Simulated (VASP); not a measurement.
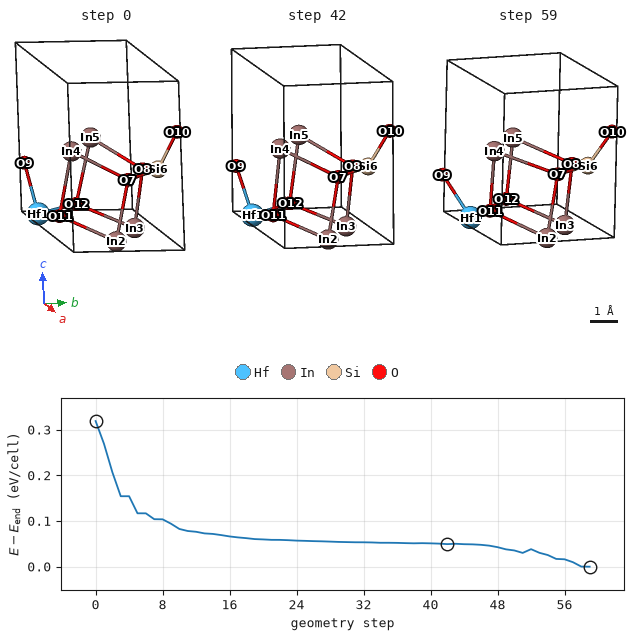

Frames of a relaxation of a crystal of HfIn4SiO6 (a generated structure, set up in Cm), marked on the history of the run. The picture is a ball-and-stick view of the cell of the calculation, seen slightly off an axis.

The run lets cell and atoms move.

Theory: VASP, Kohn-Sham DFT of a periodic cell, PBE with D2, VASP PAW PBE potentials, recommended.

Input file:
```
PREC     = Accurate       # precision mode
ENCUT    = 600            # plane-wave cutoff, eV
EDIFF    = 1E-6           # SCF threshold, eV
ISMEAR   = -1             # smearing method
SIGMA    = 0.05           # smearing width, eV
LREAL    = False          # projectors in reciprocal space
LASPH    = True           # aspherical terms in the spheres
NELM     = 80             # most SCF steps
ALGO     = Normal         # electronic algorithm
ISIF     = 3              # what is computed and relaxed
LWAVE    = False          # write WAVECAR
LCHARG   = False          # write CHGCAR
GGA      = PE             # functional
IVDW     = 1              # dispersion correction
IBRION   = 2              # ionic algorithm
NSW      = 60             # ionic steps
EDIFFG   = -0.01          # ionic threshold
KPAR     = 4
```

Launched with:
```bash
cat potpaw_PBE.64/Hf_pv/POTCAR potpaw_PBE.64/In_d/POTCAR potpaw_PBE.64/Si/POTCAR potpaw_PBE.64/O/POTCAR > POTCAR
mpirun -np 4 vasp_std > vasp.out
```

Describe the path.

Answer. The relaxation stopped without meeting its thresholds, so the last structure isn't shown to be converged. Hf1 moves most relative to the cell: 0.41 Å along [2 2 −1]. Largest moves by element: Hf 0.41 Å, O 0.39 Å, In 0.30 Å, Si 0.12 Å. Cell: a = b 6.446 → 6.266 Å (−2.8 %), c 6.494 → 5.823 Å (−10.3 %), α 96.8° → 93.0°, β 96.8° → 93.0°, γ 119.8° → 115.7°. Volume −9.8 %. Among the contacts that change: In4–O11 2.595 → 2.352 Å, In4–O8 2.650 → 2.414 Å, In4–O7 2.416 → 2.563 Å, Hf1–O9 2.020 → 1.940 Å. Among the angles between lasting bonds that change: O9–Hf1–O10 144.3° → 106.9°, Hf1–O9–Si6 151.7° → 176.8°, O10–Hf1–O11 107.0° → 123.7°. The space group stays Cm (No. 8). Over 59 geometry steps the energy falls by 0.319 eV per cell of the calculation. Largest force component: 0.62 eV/Å at the start, 0.19 eV/Å at the end. Pressure: −3.63 GPa at the start and 0.30 GPa at the end. From step 0 to 42: In atoms move most (0.21 Å), volume −7.7 %, energy −0.270 eV per cell of the calculation. From step 42 to 59: O9 moves most (0.32 Å), volume −2.3 %, energy −49.4 meV per cell of the calculation.

```tsv
step	E − E(0), meV/atom	largest force component, eV/Å	pressure, GPa	volume, Å³/atom
0	0.00	0.6185	-3.63	18.945
1	-4.16	1.0570	3.21	17.791
2	-9.34	0.5169	0.07	18.267
3	-13.73	0.5282	0.24	17.970
4	-13.73	0.5241	0.25	17.971
5	-16.85	0.3182	-0.02	17.838
6	-16.85	0.3196	-0.03	17.832
7	-17.92	0.3885	-0.12	17.790
8	-17.95	0.5161	-0.13	17.783
9	-18.75	0.3451	-0.17	17.751
10	-19.71	0.1476	-0.22	17.664
13	-20.52	0.1511	0.18	17.531
15	-20.83	0.1378	0.28	17.494
18	-21.39	0.1689	-0.09	17.507
20	-21.62	0.1241	0.09	17.491
23	-21.76	0.0580	-0.05	17.503
25	-21.88	0.0705	-0.07	17.499
28	-22.02	0.0722	0.05	17.480
31	-22.14	0.0402	0.01	17.484
33	-22.17	0.0451	0.08	17.476
36	-22.25	0.0500	0.12	17.466
38	-22.33	0.0559	-0.08	17.493
41	-22.38	0.0577	-0.13	17.499
44	-22.49	0.2954	-0.02	17.482
46	-22.60	0.2657	-0.01	17.474
49	-23.43	0.3044	-0.06	17.378
51	-24.08	0.2879	-0.28	17.331
54	-24.47	0.2446	-0.25	17.293
56	-25.24	0.3706	0.19	17.188
59	-26.59	0.1930	0.30	17.090
```

Cost: the PBE+D2 cell relaxation behind this (12 atoms in its input) lasted 80 min of wall time on 4 MPI ranks of Intel Xeon 6975P-C (Granite Rapids). The host was shared, so the time is rough.
